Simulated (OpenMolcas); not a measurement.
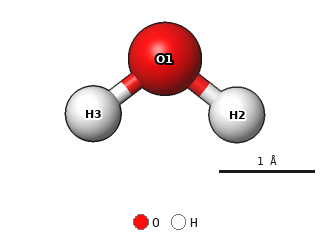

*The structure as given in the input (ball-and-stick view, seen on its broad side; atoms are numbered from 1 in the order of the input).*

Bond lengths as drawn: H–O 0.96 Å.

## Run report: H$_{2}$O, energy and gradient calculation

H$_{2}$O, computed with CASSCF/ANO-RCC-VTZP, DKH2 (OpenMolcas 26.06).

The geometry comes from this level: PBE0-D4/def2-TZVP.

**Input file**
```
&GATEWAY
  Coord
  3
  angstrom
  O       -0.302700       0.200200      -0.140600
  H        0.466500       0.548400       0.315300
  H       -0.163800      -0.748600      -0.174700
  Basis=ANO-RCC-VTZP
  Group=NoSym

&SEWARD

&RASSCF
  FileOrb=$CurrDir/step2.RasOrb
  Spin=1
  Nactel=10 0 0
  Inactive=0
  Ras2=7
  OrbListing=Nothing
  OrbAppear=Compact

&ALASKA
```

Launched with:
```bash
export MOLCAS_MEM=1860
pymolcas step15.inp > step15.log
```

**Log**
```
--- Start Module: gateway ---

                                              &GATEWAY

                       available to each process: 1.9 GB of memory, 1 thread

++    Symmetry information:
      ---------------------

                    Character Table for C1

                             E
                    a        1  x, y, xy, Rz, z, xz, Ry, yz, Rx, I
--

++    Basis set information:
      ----------------------

      Basis set label: O.ANO-RCC...4S3P2D1F.

      Electronic valence basis set:
      ------------------
      Associated Effective Charge   8.000000 au
      Associated Actual Charge      8.000000 au
      Nuclear Model: Point charge

      Shell  nPrim  nBasis  Cartesian Spherical Contaminant
         s      14       4        X
         p       9       3        X
         d       4       2                 X
         f       3       1                 X

      Basis set label: H.ANO-RCC...3S2P1D.

      Electronic valence basis set:
      ------------------
      Associated Effective Charge   1.000000 au
      Associated Actual Charge      1.000000 au
      Nuclear Model: Point charge

      Shell  nPrim  nBasis  Cartesian Spherical Contaminant
         s       8       3        X
         p       4       2        X
         d       3       1                 X
--

++    Molecular structure info:
      -------------------------

                    ************************************************
                    **** Cartesian Coordinates / bohr, angstrom ****
                    ************************************************

     Center  Label                x              y              z                     x              y              z
        1      O1              -0.572020       0.378323      -0.265695             -0.302700       0.200200      -0.140600
        2      H2               0.881557       1.036326       0.595831              0.466500       0.548400       0.315300
        3      H3              -0.309537      -1.414649      -0.330135             -0.163800      -0.748600      -0.174700

                    ***************************************
                    *    InterNuclear Distances / bohr    *
                    ***************************************

               1 O1            2 H2            3 H3
    1 O1       0.000000
    2 H2       1.813307        0.000000
    3 H3       1.813229        2.878089        0.000000

                    *******************************************
                    *    InterNuclear Distances / angstrom    *
                    *******************************************

               1 O1            2 H2            3 H3
    1 O1       0.000000
    2 H2       0.959561        0.000000
    3 H3       0.959519        1.523019        0.000000

                    **************************************
                    *    Valence Bond Angles / degree    *
                    **************************************
                          Atom centers                 Phi
                      2 H2       1 O1       3 H3       105.05
                      1 O1       2 H2       3 H3        37.47
                      1 O1       3 H3       2 H2        37.48
--

            Nuclear Potential Energy              9.17130075 au

--- Stop Module: gateway /rc=_RC_ALL_IS_WELL_ ---

--- Start Module: seward ---

                                              &SEWARD

                       available to each process: 1.9 GB of memory, 1 thread

               SEWARD will generate:
                  Multipole Moment integrals up to order  2
                  Kinetic Energy integrals
                  Nuclear Attraction integrals (point charge)
                  One-Electron Hamiltonian integrals
                  Velocity integrals
                  Relativistic Douglas-Kroll-Hess integrals:
                    - Parametrization         : EXP
                    - DKH order of Hamiltonian: 2
                    - DKH order of Properties : 0
                         - multipole moment operators
                         - electric potential operators
                         - contact operators
                  Orbital angular momentum around ( -0.4760   0.3148  -0.2211 )
                  Velocity quadrupole around ( -0.4760   0.3148  -0.2211 )
                  Atomic mean-field integrals
                  Two-Electron Repulsion integrals

                   Integrals are discarded if absolute value <: 1.00E-14
                   Integral cutoff threshold is set to       <: 1.00E-16

            Nuclear Potential Energy              9.17130075 au

      Basis set specifications :
      Symmetry species         a
      Basis functions           58

--- Stop Module: seward /rc=_RC_ALL_IS_WELL_ ---
--- Module seward spent 1 second ---

--- Start Module: rasscf ---

                                              &RASSCF

                       available to each process: 1.9 GB of memory, 1 thread

      Header of the ONEINT file:
      --------------------------

      OrdInt status: non-squared

      Cartesian coordinates in angstrom:
      -----------------------------------------------------
      No.  Label        X            Y            Z
      -----------------------------------------------------
       1   O1        -0.30270000   0.20020000  -0.14060000
       2   H2         0.46650000   0.54840000   0.31530000
       3   H3        -0.16380000  -0.74860000  -0.17470000
      -----------------------------------------------------
      Nuclear repulsion energy =    9.17130075

++    Wave function specifications:
      -----------------------------

      Number of closed shell electrons           0
      Number of electrons in active shells      10
      Max number of holes in RAS1 space          0
      Max nr of electrons in RAS3 space          0
      Number of inactive orbitals                0
      Number of active orbitals                  7
      Number of secondary orbitals              51
      Spin quantum number                      0.0
      State symmetry                             1
--

++    Orbital specifications:
      -----------------------

      Symmetry species                           1
                                                 a
      Frozen orbitals                            0
      Inactive orbitals                          0
      Active orbitals                            7
      RAS1 orbitals                              0
      RAS2 orbitals                              7
      RAS3 orbitals                              0
      Secondary orbitals                        51
      Deleted orbitals                           0
      Number of basis functions                 58
--

++    CI expansion specifications:
      ----------------------------

      Number of CSFs                           196
      Number of spin combinations              231
      Number of determinants                   441
      Number of root(s) required                 1
      Root chosen for geometry opt.              1
      CI root used                               1

      highest root included in the CI            1
      max. size of the explicit Hamiltonian    196
--

++    Optimization specifications:
      ----------------------------

      RASSCF algorithm: Conventional
      Maximum number of macro iterations       200
      Maximum number of SX iterations          100
      Threshold for RASSCF energy            1.000E-08
      Threshold for max MO rotation          1.000E-01
      Threshold for max BLB element          1.000E-04
      Level shift parameter                  5.000E-01
      Make Quasi-Newton update
--

      The MO-coefficients are taken from the file:
      step2.RasOrb
      Title: RASSCF average (pseudo-natural) orbitals

      Total molecular charge    0.00

      ************************************************************************************************************************
      *                                            Wave function control section                                             *
      ************************************************************************************************************************

                                         RASSCF iterations: Energy and convergence statistics
                                         ----------------------------------------------------

          iter iter root      energy       change     param      element    value   shift minimum  type update hh:mm:ss
 Nr of preliminary CI iterations:   1
        1   1    3    1   -76.17150883    0.00E+00   4.58E-06    4  19 1  1.75E-06   0.00   0.00    SX    NO    0:00:00
        2   1    3    1   -76.17150883   -1.64E-11  -2.28E-06    4  19 1  6.42E-07   0.00   0.00    SX    NO    0:00:00
        3   1    3    1   -76.17150883   -3.27E-12   1.23E-06    4  19 1  3.26E-07   0.00   0.00    SX    NO    0:00:00
        4   1    2    1   -76.17150883   -9.95E-13   7.27E-07    4  19 1  1.75E-07   0.00   0.00    SX    NO    0:00:00
      Convergence after  4 iterations
        5   1    2    1   -76.17150883    8.53E-14   7.27E-07    4  19 1  9.31E-08   0.00   0.00    SX    NO    0:00:00

      ************************************************************************************************************************
                                                      Wave function printout:
                       occupation of active orbitals, and spin coupling of open shells (u,d: Spin up or down)
      ************************************************************************************************************************

      Note: transformation to natural orbitals
      has been made, which may change the order of the CSFs.

      printout of CI-coefficients larger than  0.05 for root  1
      energy=     -76.171509
      conf/sym  1111111     Coeff  Weight
             1  2222200  -0.98898 0.97808
             6  2220220   0.07185 0.00516
            26  22ud2ud   0.08429 0.00711
            85  2202202   0.07368 0.00543

      Natural orbitals and occupation numbers for root  1
      sym 1:   1.999994   1.999144   1.978098   1.979088   1.999538   0.021810   0.022329

      ************************************************************************************************************************
      *                                                    Final results                                                     *
      ************************************************************************************************************************

++    Final optimization conditions:
      ------------------------------

      Average CI energy                             -76.17150883
      RASSCF energy for state  1                    -76.17150883
      Super-CI energy                                -0.00000000
      RASSCF energy change                            0.00000000
      Max change in MO coefficients              -6.366E-07
      Max non-diagonal density matrix element     7.274E-07
      Maximum BLB matrix element                  9.312E-08
      (orbital pair   4,  19 in symmetry   1)
      Norm of electronic gradient            2.064E-07
--

      Final state energy(ies):
      ------------------------

::    RASSCF root number  1 Total energy:    -76.17150883
      Von Neumann Entropy (Root   1) =  0.17516

      Mulliken population analysis for root number:  1
      -----------------------------------------------

++    Molecular charges:
      ------------------

      Mulliken charges per centre
      ---------------------------

                O1      H2      H3
      Total    8.3021  0.8490  0.8490

      N-E     -0.3021  0.1510  0.1510

      Total electronic charge=   10.000000

      Total            charge=   -0.000000
--

      Expectation values of various properties for root number:  1
      -----------------------------------------------------------

++    Molecular properties:
      ---------------------

      Charge (e):
                      =   -0.0000
      Dipole Moment (debye):
      Origin of the operator (angstrom)=   -0.2519    0.1666   -0.1170
                   X=  1.4130E+00               Y= -9.3455E-01               Z=  6.5631E-01           Total=  1.8168E+00
      Quadrupole Moment (debye*angstrom):
      Origin of the operator (angstrom)=   -0.2519    0.1666   -0.1170
                  XX= -6.1611E+00              XY=  5.7322E-01              XZ=  8.2888E-01              YY= -4.8512E+00
                  YZ=  6.2303E-01              ZZ= -7.0525E+00
      In traceless form (debye*angstrom)
                  XX= -2.0923E-01              XY=  8.5983E-01              XZ=  1.2433E+00              YY=  1.7556E+00
                  YZ=  9.3455E-01              ZZ= -1.5464E+00
--

      LoProp population analysis for root number:  1
      -----------------------------------------------

++    LoProp analysis:
      ----------------

++    Static properties:
      ------------------

      LoProp Charges per center

                   O1       H2       H3
      Nuclear      8.0000   1.0000   1.0000
      Electronic  -8.6577  -0.6712  -0.6711

      Total       -0.6577   0.3288   0.3289
--

      Natural Bond Order analysis for root number:  1

++    Natural Bond Order analysis
      ---------------------------
      Based on LoProp computed density
      -------------------------------------------------------------------------------------
      Atom A       Atom B       Bond Order
      -------------------------------------------------------------------------------------
      NBO located      0.999 non-bonded electrons on atom O1
      The remaining    4.696 electrons are to be considered as diffuse
--

--

      Average orbitals are written to the RASORB file
      Natural orbitals for root   1 are written to the RASORB.1 file
      Spin density orbitals for root   1 are written to the SPDORB.1 file

--- Stop Module: rasscf /rc=_RC_ALL_IS_WELL_ ---
--- Module rasscf spent 1 second ---

--- Start Module: alaska ---

                                              &ALASKA

                       available to each process: 1.9 GB of memory, 1 thread

                     Threshold for contributions to the gradient: 1.000E-07

                    ********************************************
                    * Symmetry Adapted Cartesian Displacements *
                    ********************************************

           Irreducible representation : a
           Basis function(s) of irrep: x, y, xy, Rz, z, xz, Ry, yz, Rx, I

 Basis Label        Type   Center Phase
   1   O1           x         1     1
   2   O1           y         1     1
   3   O1           z         1     1
   4   H2           x         2     1
   5   H2           y         2     1
   6   H2           z         2     1
   7   H3           x         3     1
   8   H3           y         3     1
   9   H3           z         3     1

                     No automatic utilization of translational and rotational invariance of the energy is employed.

 Conventional ERI gradients!

 **************************************************
 *              Molecular gradients               *
 **************************************************

  Irreducible representation: a
 ------------------------------------------------------------------------------------------
                              X                       Y                       Z
 ------------------------------------------------------------------------------------------
  O1                6.14148962199712E-03   -4.10016871981855E-03    2.84822959037156E-03
  H2               -2.99218447451555E-03    2.18410375226430E-03   -1.36622196080149E-03
  H3               -3.14930514748080E-03    1.91606496755137E-03   -1.48200762956406E-03
 ------------------------------------------------------------------------------------------

--- Stop Module: alaska /rc=_RC_ALL_IS_WELL_ ---
--- Module alaska spent 2 seconds ---

.##################.
.# Happy landing! #.
.##################.

    Timing: Wall=5.83 User=5.29 System=0.53
```

**Key numbers**

| quantity | value |
| --- | --- |
| outcome | converged |
| total energy | −76.171509 hartree |
| CASSCF energy | −76.171509 hartree |
| basis functions | 58 |
| largest force | 0.407 eV/Å |
| hardware | 1 thread of Intel Xeon @ 2.90GHz (Ice Lake), 64 GiB of memory available, shared host |
| wall time | 6.3 s |
| peak memory | 0.4 GiB |
